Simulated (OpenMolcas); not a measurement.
# N2O (nitrous oxide), step by step

Aim: a single-point energy (UHF/STO-3G), then a single-point energy (CASSCF(4,4)/STO-3G), then a single-point energy (CASPT2(4,4)/STO-3G), then a single-point energy (SC-NEVPT2(4,4)/STO-3G), then the energy (MRCI(4,4)/STO-3G) of N2O (nitrous oxide). 

The results are computed with OpenMolcas 26.06.

1 further run of the same task is left out (for a known fault of the program).

## Step 1: The system as given

N2O has 3 atoms, charge 0, and is taken as a singlet. SMILES: `N#[N+][O-]`. The coordinates come from a PBE0-D4/def2-TZVP relaxation.

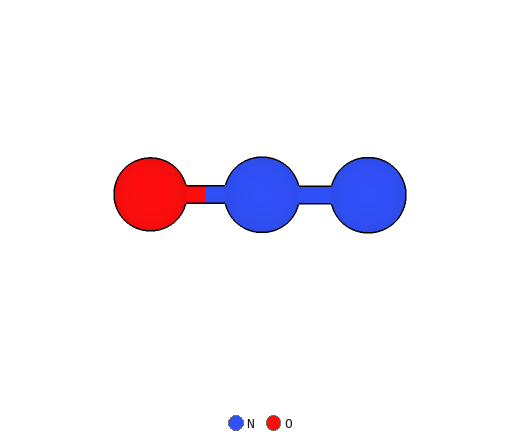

Viewed from a chosen angle; nitrogen blue, oxygen red.

## Step 2: A single-point energy at UHF/STO-3G (run 1)

input.xyz

```xyz
3

N     -0.511700     1.001300    -0.167900
N     -0.008400     0.016500    -0.002800
O      0.520100    -1.017800     0.170700
```

step1.inp

```
&GATEWAY
  BasLib = $CurrDir
  Coord = input.xyz
  Basis = STO-3G
  Group = NoSym

&SEWARD

&SCF
  UHF
  Scramble = 0.25
  PrOrbitals = 1 1
```

The basis set STO-3G is read from a file made from the Basis Set Exchange's data (not shown).

On the command line:

```sh
export MOLCAS_MEM=1860
pymolcas step1.inp > step1.log
```

Output, shortened:

```text
--- Start Module: gateway ---
[...]
--- Stop Module: gateway /rc=_RC_ALL_IS_WELL_ ---
--- Start Module: seward ---
[...]
      Basis functions           15
--- Stop Module: seward /rc=_RC_ALL_IS_WELL_ ---
--- Start Module: scf ---
[...]
       Convergence after  30 Iterations
[...]
::    Total SCF energy                               -181.1925045935
[...]
      Total spin, S                                     0.3339554823
[...]
      Total electronic charge=   22.000000
      Total            charge=   -0.000000
[...]
      Dipole Moment (debye):
      Origin of the operator (angstrom)=    0.0235   -0.0461    0.0077
                   X=  4.9157E-02               Y= -9.6082E-02               Z=  1.6054E-02           Total=  1.0911E-01
      Quadrupole Moment (debye*angstrom):
[...]
--- Stop Module: scf /rc=_RC_ALL_IS_WELL_ ---
[...]
```

It took 1.2 s on 1 thread of Intel Xeon 6975P-C (Granite Rapids), shared host; peak memory 0.37 GiB.

## Step 3: The energy at CASSCF(4,4)/STO-3G (run 2)

input.xyz is that of step 2.

step2.inp

```
* N2O CASSCF
&GATEWAY
BasLib=$CurrDir
Coord=input.xyz
Basis=STO-3G
Group=NoSym
&SEWARD
&RASSCF
FileOrb=$CurrDir/step1.UnaOrb
Spin=1
Nactel=4 0 0
Inactive=9
Ras2=4
OrbListing=Nothing
```

The basis set STO-3G is read from a file made from the Basis Set Exchange's data (not shown).

On the command line:

```sh
export MOLCAS_MEM=1860
pymolcas step2.inp > step2.log
```

Output, shortened:

```text
--- Start Module: gateway ---
[...]
--- Stop Module: gateway /rc=_RC_ALL_IS_WELL_ ---
--- Start Module: seward ---
[...]
      Basis functions           15
--- Stop Module: seward /rc=_RC_ALL_IS_WELL_ ---
--- Start Module: rasscf ---
[...]
      Number of active orbitals                  4
[...]
      Spin quantum number                      0.0
[...]
      Active orbitals                            4
[...]
      Number of CSFs                            20
[...]
      Number of root(s) required                 1
[...]
      Convergence after 11 iterations
[...]
      printout of CI-coefficients larger than  0.05 for root  1
      energy=    -181.297828
      conf/sym  1111     Coeff  Weight
             1  2200  -0.95422 0.91054
             6  2020   0.16121 0.02599
            10  udud  -0.13917 0.01937
            14  0202   0.16121 0.02599
            15  uudd  -0.11368 0.01292
            20  0022  -0.06484 0.00420
      Natural orbitals and occupation numbers for root  1
      sym 1:   1.906334   1.906334   0.093666   0.093666
      ************************************************************************************************************************
      *                                                    Final results                                                     *
[...]
::    RASSCF root number  1 Total energy:   -181.29782818
[...]
      Total electronic charge=   22.000000
      Total            charge=   -0.000000
[...]
      Dipole Moment (debye):
      Origin of the operator (angstrom)=    0.0235   -0.0461    0.0077
                   X=  3.4820E-02               Y= -6.8042E-02               Z=  1.1360E-02           Total=  7.7274E-02
      Quadrupole Moment (debye*angstrom):
[...]
--- Stop Module: rasscf /rc=_RC_ALL_IS_WELL_ ---
[...]
```

It took 1 s on 1 thread of Intel Xeon 6975P-C (Granite Rapids), shared host; peak memory 0.37 GiB.

## Step 4: The energy at CASPT2(4,4)/STO-3G (run 3)

input.xyz is that of step 3.

step3.input

```
&GATEWAY
BasLib=$CurrDir
Coord=input.xyz
Basis=STO-3G
Group=NoSym
&SEWARD
&RASSCF
FileOrb=$CurrDir/step2.RasOrb
Spin=1
Nactel=4 0 0
Inactive=9
Ras2=4
OrbListing=Nothing
&CASPT2
Imaginary=0.1
Frozen=3
```

The basis set STO-3G is read from a file made from the Basis Set Exchange's data (not shown).

On the command line:

```sh
export MOLCAS_MEM=1860
pymolcas step3.input > step3.log
```

Output, shortened:

```text
--- Start Module: gateway ---
[...]
--- Stop Module: gateway /rc=_RC_ALL_IS_WELL_ ---
[...]
      Basis functions           15
[...]
--- Start Module: rasscf ---
[...]
      Number of active orbitals                  4
[...]
      Spin quantum number                      0.0
[...]
      Active orbitals                            4
[...]
      Number of CSFs                            20
[...]
      Number of root(s) required                 1
[...]
      Convergence after  4 iterations
[...]
      printout of CI-coefficients larger than  0.05 for root  1
      energy=    -181.297828
      conf/sym  1111     Coeff  Weight
             1  2200  -0.95422 0.91054
             6  2020   0.16121 0.02599
            10  udud  -0.13917 0.01937
            14  0202   0.16121 0.02599
            15  uudd  -0.11368 0.01292
            20  0022  -0.06484 0.00420
      Natural orbitals and occupation numbers for root  1
      sym 1:   1.906334   1.906334   0.093666   0.093666
      ************************************************************************************************************************
      *                                                    Final results                                                     *
[...]
::    RASSCF root number  1 Total energy:   -181.29782819
[...]
      Total electronic charge=   22.000000
      Total            charge=   -0.000000
[...]
      Dipole Moment (debye):
      Origin of the operator (angstrom)=    0.0235   -0.0461    0.0077
                   X=  3.4757E-02               Y= -6.7919E-02               Z=  1.1339E-02           Total=  7.7133E-02
      Quadrupole Moment (debye*angstrom):
[...]
--- Stop Module: rasscf /rc=_RC_ALL_IS_WELL_ ---
--- Start Module: caspt2 ---
[...]
 ###    WARNING: User changed nr of frozen orbitals.                         ###
 ###############################################################################
[...]
      E2 (Variational):          -0.1104272102
      Total energy:            -181.4082553955
[...]
      Reference weight:           0.95575
[...]
::    CASPT2 Root  1     Total energy:   -181.40825540
[...]
--- Stop Module: caspt2 /rc=_RC_ALL_IS_WELL_ ---
[...]
```

Run time: 1 s. Hardware: 1 thread of Intel Xeon 6975P-C (Granite Rapids), shared host; peak memory 0.37 GiB.

## Step 5: The energy at SC-NEVPT2(4,4)/STO-3G (run 4)

input.xyz is that of step 4.

step4.inp

```
&GATEWAY
 BasLib
 $CurrDir
 Coord
 input.xyz
 Basis
 STO-3G
 Group
 NoSym

&SEWARD

&RASSCF
 FileOrb
 $CurrDir/step2.RasOrb
 Spin
 1
 Nactel
 4 0 0
 Inactive
 9
 Ras2
 4
 OrbListing
 Nothing

&CASPT2
 SC-NEVPT2
 Frozen
 3
```

The basis set STO-3G is read from a file made from the Basis Set Exchange's data (not shown).

On the command line:

```sh
export MOLCAS_MEM=1860
pymolcas step4.inp > step4.log
```

Output, shortened:

```text
--- Start Module: gateway ---
[...]
--- Stop Module: gateway /rc=_RC_ALL_IS_WELL_ ---
[...]
      Basis functions           15
[...]
--- Start Module: rasscf ---
[...]
      Number of active orbitals                  4
[...]
      Spin quantum number                      0.0
[...]
      Active orbitals                            4
[...]
      Number of CSFs                            20
[...]
      Number of root(s) required                 1
[...]
      Convergence after  4 iterations
[...]
      printout of CI-coefficients larger than  0.05 for root  1
      energy=    -181.297828
      conf/sym  1111     Coeff  Weight
             1  2200  -0.95422 0.91054
             6  2020   0.16121 0.02599
            10  udud  -0.13917 0.01937
            14  0202   0.16121 0.02599
            15  uudd  -0.11368 0.01292
            20  0022  -0.06484 0.00420
      Natural orbitals and occupation numbers for root  1
      sym 1:   1.906334   1.906334   0.093666   0.093666
      ************************************************************************************************************************
      *                                                    Final results                                                     *
[...]
::    RASSCF root number  1 Total energy:   -181.29782819
[...]
      Total electronic charge=   22.000000
      Total            charge=   -0.000000
[...]
      Dipole Moment (debye):
      Origin of the operator (angstrom)=    0.0235   -0.0461    0.0077
                   X=  3.4757E-02               Y= -6.7919E-02               Z=  1.1339E-02           Total=  7.7133E-02
      Quadrupole Moment (debye*angstrom):
[...]
--- Stop Module: rasscf /rc=_RC_ALL_IS_WELL_ ---
--- Start Module: caspt2 ---
[...]
 ###    WARNING: User changed nr of frozen orbitals.                         ###
 ###############################################################################
[...]
      E2 (Variational):          -0.1021814405
[...]
      E2 (Variational):          -0.1019282616
      Total energy:            -181.3997564469
[...]
      Reference weight:           0.96365
[...]
::    SC-NEVPT2 Root  1     Total energy:   -181.39975645
[...]
--- Stop Module: caspt2 /rc=_RC_ALL_IS_WELL_ ---
[...]
```

Wall time 1 s (1 thread of Intel Xeon 6975P-C (Granite Rapids), shared host); peak memory 0.37 GiB.

## Step 6: The energy at MRCI(4,4)/STO-3G (run 5)

input.xyz is that of step 5.

step5.inp

```
* N2O MRCI

&gateway
 baslib=$CurrDir
 coord=input.xyz
 basis=STO-3G
 group=NoSym

&seward

&rasscf
 fileorb=$CurrDir/step2.RasOrb
 spin=1
 nactel=4 0 0
 inactive=9
 ras2=4
 orblisting=Nothing

&motra
 lumorb
 frozen=3

&guga
 electrons=16
 spin=1
 inactive=6
 active=4
 ciall=1

&mrci
 sdci
```

The basis set STO-3G is read from a file made from the Basis Set Exchange's data (not shown).

On the command line:

```sh
export MOLCAS_MEM=1860
pymolcas step5.inp > step5.log
```

Output, shortened:

```text
--- Start Module: gateway ---
[...]
--- Stop Module: gateway /rc=_RC_ALL_IS_WELL_ ---
[...]
      Basis functions           15
[...]
      Number of active orbitals                  4
[...]
      Spin quantum number                      0.0
[...]
      Active orbitals                            4
[...]
      Number of CSFs                            20
[...]
      Number of root(s) required                 1
[...]
      Convergence after  4 iterations
[...]
      printout of CI-coefficients larger than  0.05 for root  1
      energy=    -181.297828
      conf/sym  1111     Coeff  Weight
             1  2200  -0.95422 0.91054
             6  2020   0.16121 0.02599
            10  udud  -0.13917 0.01937
            14  0202   0.16121 0.02599
            15  uudd  -0.11368 0.01292
            20  0022  -0.06484 0.00420
      Natural orbitals and occupation numbers for root  1
      sym 1:   1.906334   1.906334   0.093666   0.093666
      ************************************************************************************************************************
      *                                                    Final results                                                     *
[...]
::    RASSCF root number  1 Total energy:   -181.29782819
[...]
      Dipole Moment (debye):
      Origin of the operator (angstrom)=    0.0235   -0.0461    0.0077
                   X=  3.4757E-02               Y= -6.7919E-02               Z=  1.1339E-02           Total=  7.7133E-02
      Quadrupole Moment (debye*angstrom):
[...]
      *** WARNING: Default frozen orbitals is overwritten by user input.
      *** Default values:   3
[...]
--- Start Module: guga ---
[...]
--- Stop Module: guga /rc=_RC_ALL_IS_WELL_ ---
--- Start Module: mrci ---
[...]
       (But an ACPF correction will be computed)
       USE THE DEFAULT ACPF G-VALUE GFAC=  0.12500000000000000
[...]
                      CI ENERGY:  -181.42216888
[...]
                ACPF CORRECTION:    -0.00686471
[...]
      Total electronic charge=   22.000000
      Total            charge=   -0.000000
[...]
     ACPF CORRECTION:     -0.00686471
[...]
  CI State   1     Total energy:   -181.42216888     QDav:     -0.00790775     QACPF:     -0.00686471
[...]
--- Stop Module: mrci /rc=_RC_ALL_IS_WELL_ ---
[...]
```

It took 1.6 s on 1 thread of Intel Xeon 6975P-C (Granite Rapids), shared host; peak memory 0.37 GiB.

## Step 7: Outcome

| quantity | value |
| --- | --- |
| run 1, UHF/STO-3G: total energy | -181.19250 Eh |
| run 1, UHF/STO-3G: dipole moment | 0.11 D |
| run 1, UHF/STO-3G: HOMO energy | -10.11 eV |
| run 1, UHF/STO-3G: LUMO energy | 7.46 eV |
| run 1, UHF/STO-3G: HOMO–LUMO gap | 17.57 eV |
| run 1, UHF/STO-3G: ⟨S²⟩ | 0.445 |
| run 2, CASSCF(4,4)/STO-3G: total energy | -181.29783 Eh |
| run 2, CASSCF(4,4)/STO-3G: dipole moment (CASSCF density) | 0.08 D |
| run 3, CASPT2(4,4)/STO-3G: total energy | -181.40826 Eh |
| run 3, CASPT2(4,4)/STO-3G: dipole moment (CASSCF density) | 0.08 D |
| run 4, SC-NEVPT2(4,4)/STO-3G: total energy | -181.39976 Eh |
| run 4, SC-NEVPT2(4,4)/STO-3G: dipole moment (CASSCF density) | 0.08 D |
| run 5, MRCI(4,4)/STO-3G: total energy | -181.42217 Eh |
| run 5, MRCI(4,4)/STO-3G: dipole moment (CASSCF density) | 0.08 D |

What this shows: ⟨S²⟩ (run 1, UHF/STO-3G) is 0.45 where a pure singlet has 0.00: the reference is spin-contaminated. Mulliken charges (run 1, UHF/STO-3G) run from -0.11 on O3 to +0.13 on N2. Mulliken charges (run 5, MRCI(4,4)/STO-3G) of the CASSCF density run from -0.10 on O3 to +0.11 on N2; they depend strongly on the basis.
